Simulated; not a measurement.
# Calculations on B₂H₃O₂F

Part 1: Relaxation

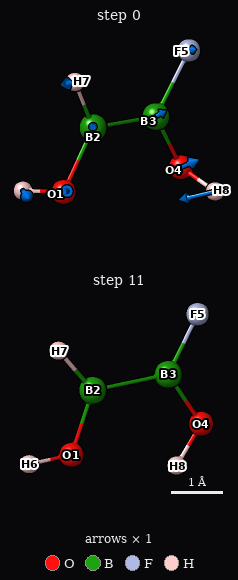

The structure of B$_{2}$H$_{3}$O$_{2}$F before (top) and after (bottom) a relaxation, at one scale. The blue arrows give the displacements, at their true length.

Style: ball-and-stick. Shown at a tilt.

The run was meant to prepare an end point of a later path (torsion) calculation, from a guessed geometry; whether the relaxed structure still is that end point isn't judged here.

The calculation used RKS B3LYP-D4/def2-SVP. Set-up: no spin polarisation; force threshold 0.015 eV/Å; at most 40 steps.

Q: Summarise the run.

A: After 11 geometry steps the energy has fallen by 45.4 kcal/mol. The largest force component goes from 3.3 to 0.004 eV/Å. The atom that moves furthest after the best rigid fit is H8 (0.83 Å). Largest moves by element: H 0.83 Å, O 0.49 Å, B 0.30 Å, F 0.23 Å. Some distances before and after: B3–F5 1.478 → 1.335 Å, O1–H6 1.054 → 0.967 Å, B2–B3 1.657 → 1.728 Å, O1–B2 1.414 → 1.360 Å. Among the angles between lasting bonds that change: B2–O1–H6 104.6° → 114.5°, B3–B2–H7 120.0° → 126.9°, O1–B2–B3 118.7° → 113.9°. Among other motions, groups turn about O1–B2 by about 90°, B3–O4 by about 90°.

Part 2: Relaxation

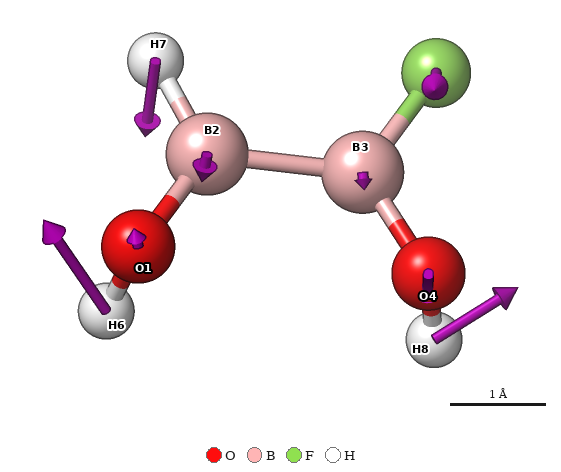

A relaxation of B2H3O2F. The starting structure is drawn; purple arrows show the displacements, at their true length. The two geometries are superimposed by the best rigid fit.

A ball-and-stick model, seen from a free direction.

The run was meant to prepare an end point of a later path (torsion) calculation, from a guessed geometry; whether the relaxed structure still is that end point isn't judged here.

Computed with an electronic-structure code, RKS B3LYP-D4/def2-SVP.

Input file:
```yaml
crystal:
  periodic: [false, false, false]
  atoms:
    - { symbol: O, position_ang: [-0.9799, 1.0923, 0.952] }
    - { symbol: B, position_ang: [0.2286, 0.8573, 0.2561] }
    - { symbol: B, position_ang: [0.4488, -0.6075, -0.4859] }
    - { symbol: O, position_ang: [-0.4932, -1.6144, -0.4569] }
    - { symbol: F, position_ang: [1.7339, -0.8832, -1.1617] }
    - { symbol: H, position_ang: [-1.6075, 1.5573, 0.2441] }
    - { symbol: H, position_ang: [1.1107, 1.6809, 0.2403] }
    - { symbol: H, position_ang: [-1.0503, -1.53046, -1.25728] }
basis:
  gaussian: { orbitals: def2-SVP }
hamiltonian:
  xc: b3lyp
  dispersion: d4
relax:
  f_tol: 0.015
  max_steps: 40
output:
  orbitals: {}
```

Run as
```bash
dft run input.yaml --threads 1 --pin off --max-ram 2048MiB --backend cpu --events-out ev --progress --plain --runs-dir out
```

**What did the optimiser do to the structure, and how much energy did it gain?**

The energy falls by 1.991 eV in 26 accepted moves (30 points after the start). The largest force component goes from 3.3 to 0.01 eV/Å. The line search rejected the trial steps at points 11, 14, 20, 22 of the run, counted from 0. The largest move after the best rigid fit is that of H6, 1.39 Å. Largest moves by element: H 1.39 Å, F 1.15 Å, O 0.95 Å, B 0.37 Å. Some distances before and after: B3–F5 1.478 → 1.348 Å, O1–H6 1.054 → 0.966 Å, B2–B3 1.657 → 1.716 Å, O1–B2 1.414 → 1.355 Å. Bond angles that change, for instance: B2–O1–H6 104.6° → 113.4°, B3–O4–H8 108.0° → 112.8°, O1–B2–H7 121.2° → 118.7°. Among other motions, groups turn about O1–B2 by about 90°, B3–O4 by about 85°, B2–B3 by about 85°.

Part 3: Path

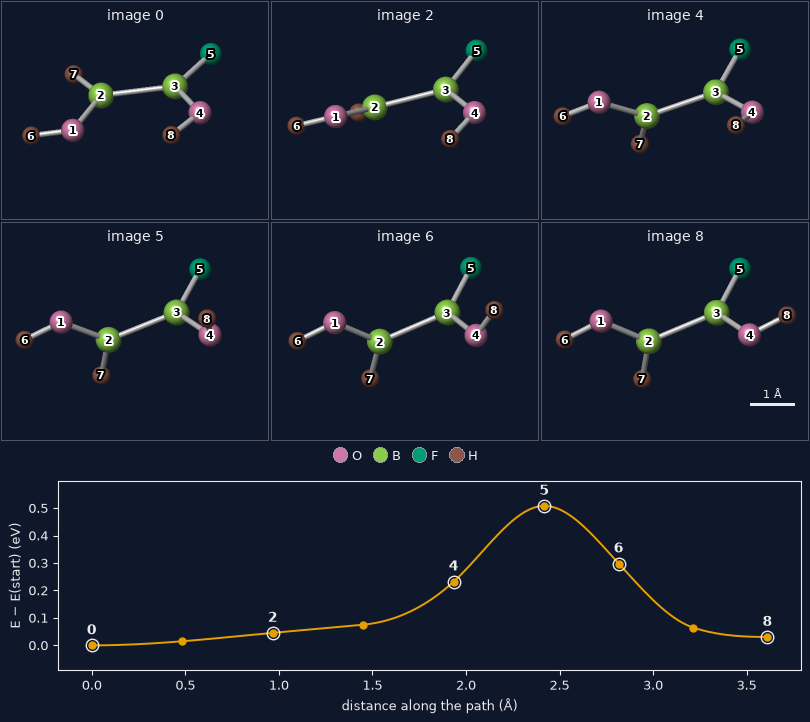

A nudged-elastic-band calculation for B2H3O2F. Images are numbered from 0 (start) to 8 (end). A ball-and-stick model, seen from a free direction.

Computed with an electronic-structure code, RKS B3LYP-D4/def2-SVP. Settings: 7 movable images; climbing image; force threshold 0.03 eV/Å; iteration limit 55; starting path through a guess of the saddle point.

> Read off the barrier and say what moves.

The energy climbs by 0.51 eV to image 5 and then falls by 0.48 eV, so the end point sits at +0.03 eV. The motion is a rotation about the B3–O4 bond by about 180°, with a turn of about 85° about B2–B3. No bond forms or breaks between the ends. Bond angles that change up to the highest image, for instance: B3–O4–H8 111.0° → 120.0°, O1–B2–B3 113.9° → 118.7°. The band is converged. At the top, the vibrational analysis gives one imaginary mode (636i cm⁻¹), as a transition state must have.

The run took 6.5 min on 1 thread of Arm Neoverse V2 (shared host), peak memory 0.17 GiB.
